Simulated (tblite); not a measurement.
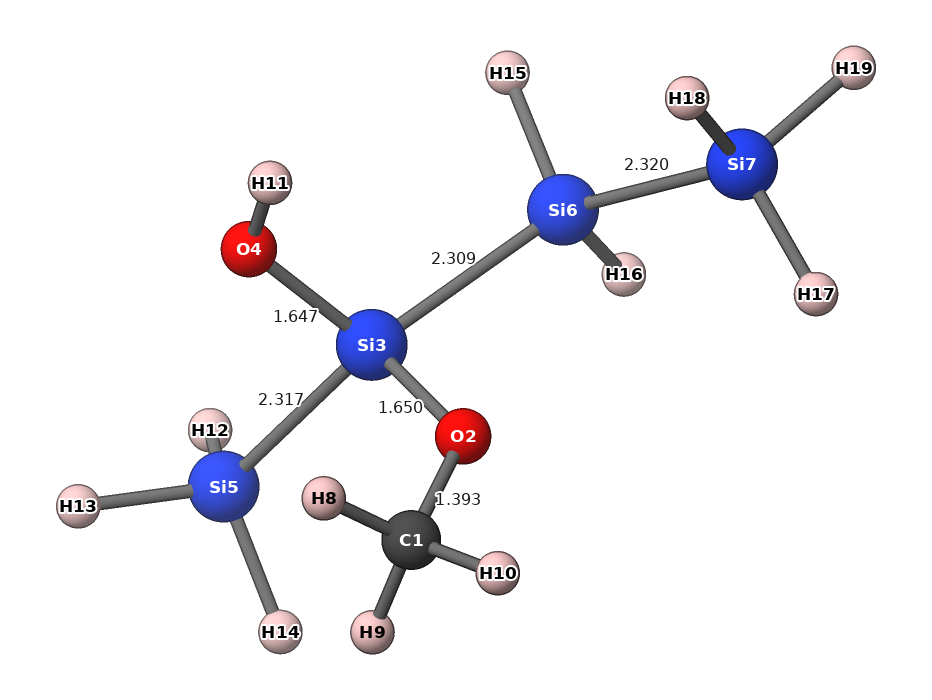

Bond lengths are marked in Å; every bond is drawn as one stick. Computed geometry: GFN2-xTB optimisation. A GFN2-xTB frequency run at this geometry shows a minimum.

### Which of the marked bonds are single, double, triple or aromatic?

C1–O2 single; O2–Si3 single; Si3–O4 single; Si3–Si5 single; Si3–Si6 single; Si6–Si7 single.

### Give the structure as SMILES.

CO[Si@](O)([SiH3])[SiH2][SiH3]

Timing: the GFN2-xTB harmonic vibrations run behind this (19 atoms in its input) needed 0.94 s of wall time on one thread of Intel Xeon 6975P-C, with a peak memory of 0.19 GiB. The host was shared, so the time is rough.
